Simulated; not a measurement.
**C4H6FN: geometry optimisation from a Python script**

Wanted for C4H6FN: a geometry optimisation. SMILES: C=NC=CCF.

All numbers are computed with an electronic-structure code, driven from Python. Level of theory: Hartree-Fock/6-31G*.

### Step 1. Starting point

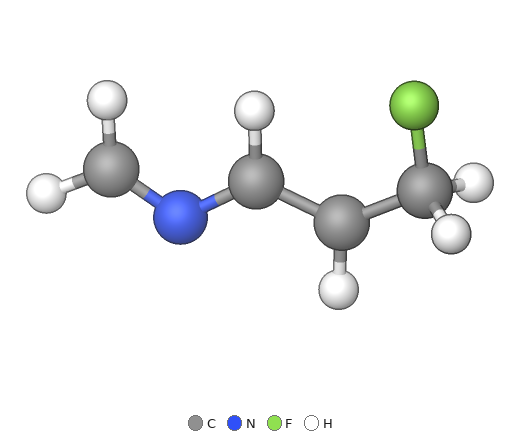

The structure that the script starts from, seen from a chosen angle (carbon grey, nitrogen blue, fluorine green, hydrogen white).

The script reads c4h6fn.xyz:

```xyz
12

C    -2.38570    0.62920    0.74010
N    -1.67940    0.15330   -0.17820
C    -0.37540    0.10020    0.10790
C     0.61030   -0.40840   -0.74840
C     2.00500   -0.52960   -0.52200
F     2.35220   -0.00770    0.71200
H    -2.04670    1.06180    1.70230
H    -3.47970    0.76530    0.53890
H     0.01820    0.49600    1.12140
H     0.17450   -0.79440   -1.67280
H     2.54320    0.03910   -1.24380
H     2.34050   -1.56010   -0.52320
```

### Step 2. The script

Contents of opt_c4h6fn.py:

```python
# -*- coding: utf-8 -*-
import itertools
import logging
import sys

import dft as az
from ase.data import atomic_numbers, covalent_radii
import numpy as np
import pandas as pd

logging.basicConfig(stream=sys.stdout, format='%(name)s: %(message)s')
log = logging.getLogger('run')
log.setLevel(logging.INFO)

BASIS_SET = '6-31G*'
FUNCTIONAL = 'hf'

molecule = az.Crystal.molecule_from_extxyz('c4h6fn.xyz')

job = molecule.calculation()
job = job.basis(gaussian=BASIS_SET)
job = job.functional(FUNCTIONAL)
symbols = [site.symbol for site in molecule.cartesian_sites]
start = np.array([site.position_ang for site in molecule.cartesian_sites], dtype=float)
report = job.relax(force_tolerance=0.01).run(threads=1, pin='off').report
end = np.array(report['positions_ang'])

for key in ('converged', 'free_energy_ev', 'reference_energy_ev', 'n_frozen', 'n_occupied', 'n_virtual'):
    log.info(f'{key:22s} {report[key]}')

radius = [covalent_radii[atomic_numbers[s]] for s in symbols]
span = lambda where, i, j: np.linalg.norm(where[i] - where[j])
bonded = [(i, j) for i, j in itertools.combinations(range(len(symbols)), 2) if min(span(start, i, j), span(end, i, j)) < 1.2 * (radius[i] + radius[j])]
log.info('pair        before    after (A)')
for i, j in bonded:
    print(f'{symbols[i]}{i}-{symbols[j]}{j}'.ljust(10), f'{span(start, i, j):8.4f} {span(end, i, j):8.4f}')

charges = report['charge_distribution']
table = pd.DataFrame({'atom': symbols, 'mulliken': charges['mulliken_charges_e'], 'lowdin': charges['lowdin_charges_e']})
print(table.round(3).to_string())
print('dipole (e A):', np.round(charges['dipole_moment_e_ang'], 4) + 0.0)
with open('c4h6fn_opt.xyz', 'w') as handle:
    handle.write(f'{len(symbols)}\nrelaxed C4H6FN\n')
    handle.writelines(f'{s:2s} {x:11.6f} {y:11.6f} {z:11.6f}\n' for s, (x, y, z) in zip(symbols, end))
```

### Step 3. The input behind the calls

The engine receives this input:

```yaml
crystal:
  periodic: [false, false, false]
  atoms:
    - { symbol: C, position_ang: [-2.3857, 0.6292, 0.7401] }
    - { symbol: "N", position_ang: [-1.6794, 0.1533, -0.1782] }
    - { symbol: C, position_ang: [-0.3754, 0.1002, 0.1079] }
    - { symbol: C, position_ang: [0.6103, -0.4084, -0.7484] }
    - { symbol: C, position_ang: [2.005, -0.5296, -0.522] }
    - { symbol: F, position_ang: [2.3522, -0.0077, 0.712] }
    - { symbol: H, position_ang: [-2.0467, 1.0618, 1.7023] }
    - { symbol: H, position_ang: [-3.4797, 0.7653, 0.5389] }
    - { symbol: H, position_ang: [0.0182, 0.496, 1.1214] }
    - { symbol: H, position_ang: [0.1745, -0.7944, -1.6728] }
    - { symbol: H, position_ang: [2.5432, 0.0391, -1.2438] }
    - { symbol: H, position_ang: [2.3405, -1.5601, -0.5232] }
basis:
  gaussian:
    orbitals: "6-31G*"
hamiltonian:
  xc: hf
relax:
  f_tol: 0.01
```

### Step 4. The run

On the command line:

```bash
$ python opt_c4h6fn.py
```

The log of the run:

```text
run: converged              True
run: free_energy_ev         -8402.79446922071
run: reference_energy_ev    -8402.79446922071
run: n_frozen               0
run: n_occupied             [23, 23]
run: n_virtual              [79, 79]
run: pair        before    after (A)
C0-N1        1.2524   1.2525
C0-H6        1.1081   1.0848
C0-H7        1.1206   1.0776
N1-C2        1.3361   1.4035
C2-C3        1.4013   1.3189
C2-H8        1.1570   1.0785
C3-C4        1.4181   1.4947
C3-H9        1.0924   1.0765
C4-F5        1.3841   1.3685
C4-H10       1.0649   1.0842
C4-H11       1.0837   1.0842
   atom  mulliken  lowdin
0     C    -0.130  -0.149
1     N    -0.418  -0.083
2     C     0.034  -0.130
3     C    -0.274  -0.197
4     C     0.108  -0.071
5     F    -0.406  -0.101
6     H     0.158   0.107
7     H     0.191   0.120
8     H     0.198   0.134
9     H     0.209   0.152
10    H     0.166   0.109
11    H     0.166   0.109
dipole (e A): [-0.0605  0.0056 -0.0086]
```

Run time: 26 s. Hardware: 1 thread of Arm Neoverse V1, shared host; peak memory 0.31 GiB.

File c4h6fn_opt.xyz afterwards:

```xyz
12
relaxed C4H6FN
C    -2.430957    0.668635    0.723334
N    -1.674227    0.168945   -0.140617
C    -0.302059    0.105193    0.147269
C     0.544107   -0.411000   -0.722882
C     2.019052   -0.522373   -0.507719
F     2.383476   -0.022299    0.712847
H    -2.083435    1.052711    1.676537
H    -3.489148    0.730672    0.529272
H     0.039365    0.488667    1.095742
H     0.171283   -0.784998   -1.660953
H     2.561928    0.028381   -1.267674
H     2.337617   -1.557834   -0.550957
```

### Step 5. The run's own record

The report of the run holds:

| item | value |
| --- | --- |
| SCF cycles in all | 78 |
| orbitals | 102 |
| total energy (eV) | -8402.79447 |

### Step 6. How the relaxation went

The steps of the relaxation:

```csv
step,energy from step 1 (eV),largest force component (eV/Å)
1,0.0000,7.8038
2,-0.4327,2.5656
3,-0.6256,1.4374
4,-0.6210,2.4082
5,-0.6849,0.6680
6,-0.6989,0.1658
7,-0.7001,0.0537
8,-0.7002,0.0317
9,-0.7003,0.0070
```

Step 1 is the start. Step 4 was tried and not accepted.

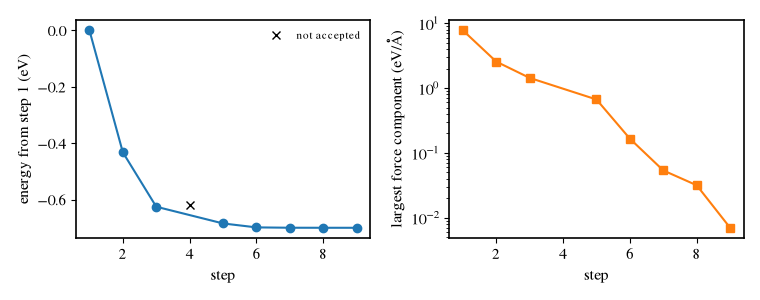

Energy and largest force along the relaxation.

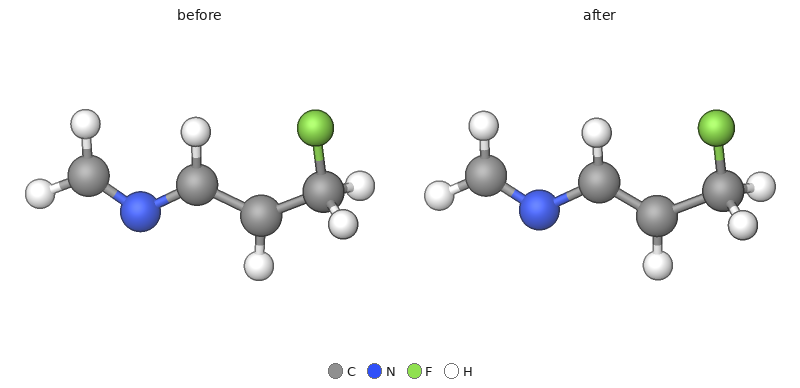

Before and after, at one scale.

Before: Bond lengths: C1–N2 1.252 Å, N2–C3 1.336 Å, C3–C4 1.401 Å, C4–C5 1.418 Å, C5–F6 1.384 Å, C1–H7 1.108 Å, C1–H8 1.121 Å, C3–H9 1.157 Å, C4–H10 1.092 Å, C5–H11 1.065 Å, C5–H12 1.084 Å. Angles (14 of 16 angles, heavy atoms first): C1–N2–C3 114.1°, N2–C3–C4 124.8°, C3–C4–C5 128.7°, C4–C5–F6 110.9°, N2–C1–H7 127.8°, N2–C1–H8 117.7°, N2–C3–H9 120.4°, C4–C3–H9 114.8°, C3–C4–H10 111.4°, C5–C4–H10 119.8°, C4–C5–H11 110.1°, C4–C5–H12 112.7°, F6–C5–H11 106.0°, F6–C5–H12 106.4°.

After: Bond lengths: C1–N2 1.252 Å, N2–C3 1.403 Å, C3–C4 1.319 Å, C4–C5 1.495 Å, C5–F6 1.368 Å, C1–H7 1.085 Å, C1–H8 1.078 Å, C3–H9 1.079 Å, C4–H10 1.076 Å, C5–H11 1.084 Å, C5–H12 1.084 Å. Angles (14 of 16 angles, heavy atoms first): C1–N2–C3 117.9°, N2–C3–C4 120.6°, C3–C4–C5 124.6°, C4–C5–F6 111.3°, N2–C1–H7 123.6°, N2–C1–H8 119.5°, N2–C3–H9 118.3°, C4–C3–H9 121.1°, C3–C4–H10 119.3°, C5–C4–H10 116.2°, C4–C5–H11 110.8°, C4–C5–H12 110.8°, F6–C5–H11 107.8°, F6–C5–H12 107.8°.

### Step 7. Results

| quantity | value |
| --- | --- |
| total energy | -8402.7945 eV |
| dipole moment | 0.29 D |
| moves of the relaxation | 7 |
| energy gained | 0.700 eV |
| last largest force component | 0.0070 eV/Å |

What this shows: After 7 moves the largest shift is 0.083 Å, of atom 3 (C). Reading the output:
- The end point is the stationary point reached from this start; no frequency run checks that it is a minimum, and the basis set is modest.
- The Löwdin charges here are taken after orthogonalising the functions within each atom; they differ from plain Löwdin charges, and their signs can be unphysical.
